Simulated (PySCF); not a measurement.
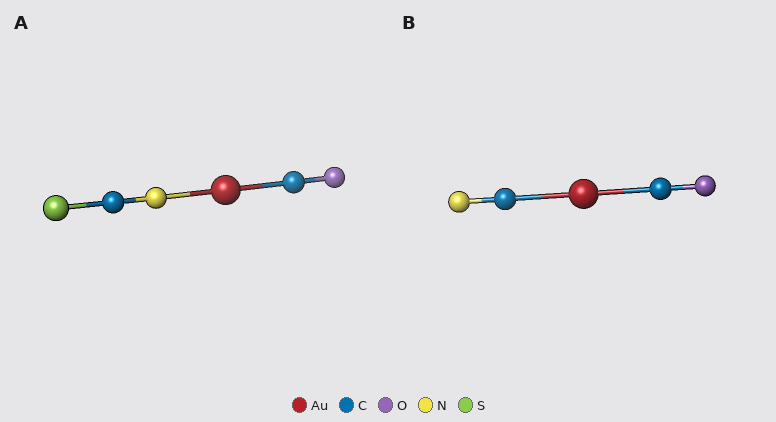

Two related species, optimised with PBE0-D3(BJ)/def2-SVP; properties computed with PySCF 2.14.0. Both: charge 0, singlet.

Question. What are A and B?

Answer. A is Au(CO)(NCS), B is Au(CO)(CN).

Compare them. With CAM-B3LYP/def2-SVPD, core potentials on Au: dipole moment (D), HOMO–LUMO gap (eV), HOMO energy (Kohn–Sham orbital) (eV), lowest vertical singlet excitation (eV), mean static polarisability (bohr³). With PBE0-D3(BJ)/def2-SVP: mean Au–C length (Å).

```csv
quantity,A,B
dipole moment (D),6.32,6.88
HOMO–LUMO gap (eV),6.20,8.39
HOMO energy (Kohn–Sham orbital) (eV),−7.97,−10.35
lowest vertical singlet excitation (eV),3.78,5.13
mean static polarisability (bohr³),99.9,58.9
mean Au–C length (Å),1.889,1.965
```

Each is one conformer, and no frequency run is at hand to confirm it as a minimum.

Wall times with 5 to 6 atoms in the input: PBE0-D3(BJ)/def2-SVP geometry optimisation (2 runs), 34 to 42 s each; TDDFT CAM-B3LYP/def2-SVPD (2 runs), 53 s each. They ran on one thread (processor not recorded). This isn't a like-for-like benchmark.
